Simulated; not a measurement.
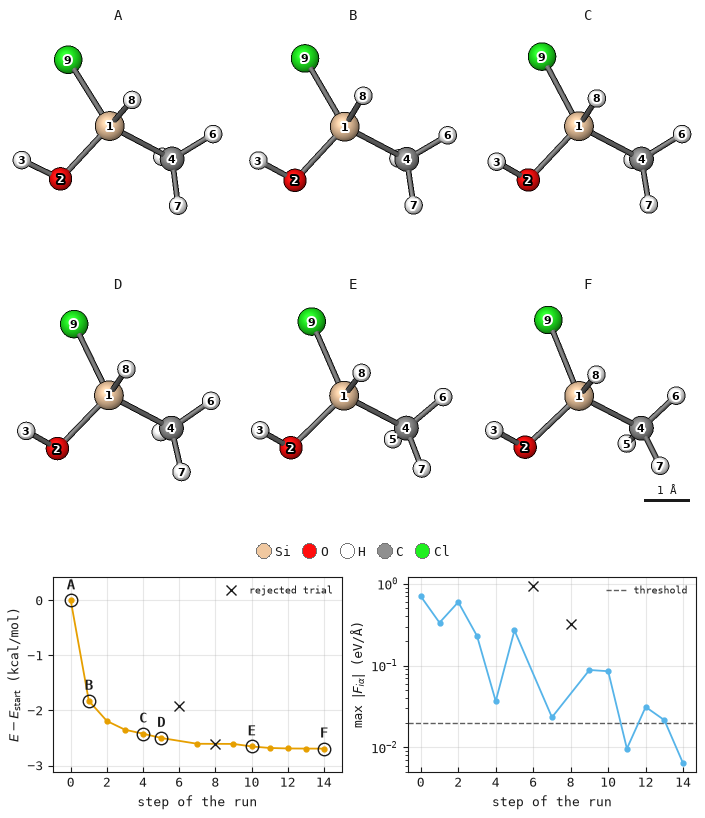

Frames of a relaxation of CH5ClOSi, marked on the history of the run. A ball-and-stick model, seen at a tilt.

The run prepares the start of a later molecular dynamics calculation, from a guessed geometry.

Theory: RKS PBE0-D4/STO-3G.

Input
```yaml
crystal:
  periodic: [false, false, false]
  atoms:
    - { symbol: Si, position_ang: [0.0, 0.0, 0.0] }
    - { symbol: O, position_ang: [0.0, 0.0, 1.68] }
    - { symbol: H, position_ang: [-0.9095, -0.2814, 2.0171] }
    - { symbol: C, position_ang: [1.7634, 0.0, -0.6227] }
    - { symbol: H, position_ang: [2.1111, -1.0463, -0.7509] }
    - { symbol: H, position_ang: [1.8119, 0.5276, -1.5981] }
    - { symbol: H, position_ang: [2.4154, 0.5187, 0.1108] }
    - { symbol: H, position_ang: [-0.6877, 1.1914, -0.4862] }
    - { symbol: Cl, position_ang: [-1.0032, -1.7381, -0.7093] }
basis:
  gaussian: { orbitals: STO-3G }
hamiltonian:
  xc: pbe0
  dispersion: d4
relax:
  f_tol: 0.02
  max_steps: 40
output:
  orbitals: {}
```

Run as
```bash
dft run input.yaml --threads 1 --pin off --max-ram 2048MiB --backend cpu --events-out ev --progress --plain --runs-dir out
```

What happens along the run?

Answer. Over 12 accepted moves (14 points after the start) the energy falls by 2.69 kcal/mol. Largest force component: 0.7 eV/Å at the start, 0.0064 eV/Å at the end. The line search rejected the trial steps at points 6, 8 of the run, counted from 0. The forces were under the threshold at step 11 (counted from 0), but the run went on from there. The largest move after the best rigid fit is that of H5, 0.43 Å. By element the largest moves are H 0.43 Å, Cl 0.35 Å, O 0.33 Å, Si 0.02 Å, C 0.02 Å. Some distances before and after: C4–H5 1.110 → 1.094 Å, Si1–Cl9 2.128 → 2.116 Å, Si1–C4 1.870 → 1.858 Å, Si1–O2 1.680 → 1.690 Å. Among the angles between lasting bonds that change: H8–Si1–Cl9 109.5° → 104.4°, Si1–O2–H3 109.5° → 105.4°, C4–Si1–H8 109.5° → 113.1°. Among other motions, groups turn about Si1–C4 by about 35°, Si1–O2 by about 25°. The run took 30 s on 1 thread of Arm Neoverse V2, with other jobs on the host, peak memory 0.14 GiB. From step 0 to 1: H8 moves most (0.13 Å), energy −1.82 kcal/mol. From step 1 to 4: H3 moves most (0.13 Å), energy −0.60 kcal/mol. From step 4 to 5: H atoms move most (0.09 Å), energy −0.08 kcal/mol. From step 5 to 10: H atoms move most (0.18 Å), energy −0.15 kcal/mol. From step 10 to 14: H atoms move most (0.11 Å), energy −0.04 kcal/mol.

```csv
step,"E − E(0), kcal/mol","largest force component, eV/Å",note
0,0.00,0.7031,
1,-1.82,0.3348,
2,-2.19,0.5974,
3,-2.35,0.2309,
4,-2.42,0.0368,
5,-2.50,0.2693,
6,-1.92,0.9495,rejected
7,-2.61,0.0234,
8,-2.60,0.3182,rejected
9,-2.61,0.0884,
10,-2.65,0.0854,
11,-2.68,0.0097,
12,-2.69,0.0313,
13,-2.69,0.0216,
14,-2.69,0.0064,
```

Limits of the set-up: STO-3G is a minimal basis, so the numbers are rough.
